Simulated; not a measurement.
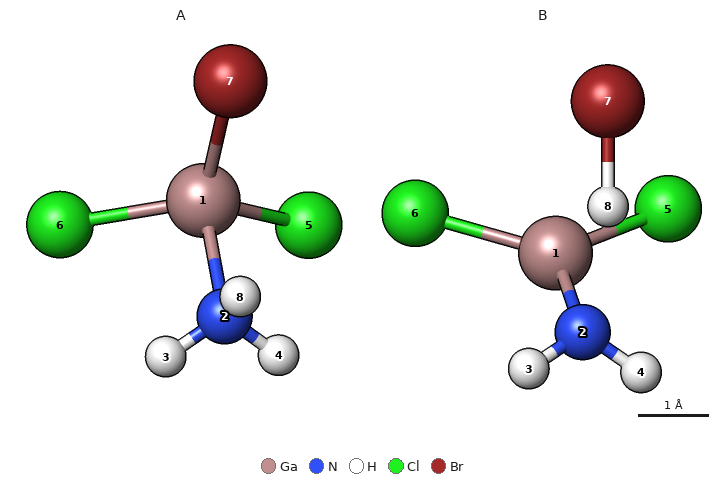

Two geometries of GaNH3BrCl2, drawn at one scale. One is the start of a relaxation, the other its converged end. The picture is a ball-and-stick view, seen from a free direction.

The calculation used an electronic-structure code, RKS PBE0-D4/def2-SVP. Set-up: no spin polarisation; force threshold 0.03 eV/Å; at most 50 steps.

Question: Which geometry has the lower energy?

Answer: Structure A is the relaxed one. The run was meant to prepare an end point of a later path (reaction) calculation, from a guessed geometry; whether the relaxed structure still is that end point isn't judged here. After 14 geometry steps the energy has fallen by 217.4 kJ/mol. The largest force component goes from 1.4 to 0.015 eV/Å. The atom that moves furthest after the best rigid fit is H8 (1.30 Å). Largest moves by element: H 1.30 Å, Ga 0.91 Å, Br 0.89 Å, Cl 0.34 Å, N 0.32 Å. Near-neighbour distances that change, for instance: Br7–H8 1.507 → 3.158 Å, Ga1–Br7 3.620 → 2.304 Å, N2–H8 2.250 → 1.022 Å, Ga1–N2 1.889 → 2.071 Å. New bonds form, among them: Ga1–Br7 (3.62 → 2.30 Å), N2–H8 (2.25 → 1.02 Å). Bonds break, among them: Br7–H8 (1.51 → 3.16 Å). Bond angles that change, for instance: N2–Ga1–Cl6 119.9° → 99.8°, N2–Ga1–Cl5 118.0° → 99.8°, Ga1–N2–H3 117.5° → 109.8°. Cost: 59 s on 4 threads of Arm Neoverse V1, on a shared host, peak memory 0.4 GiB.

Limits of the set-up: the start holds two separate molecules, 2.2 Å apart at their closest, whose relative position is a soft coordinate.
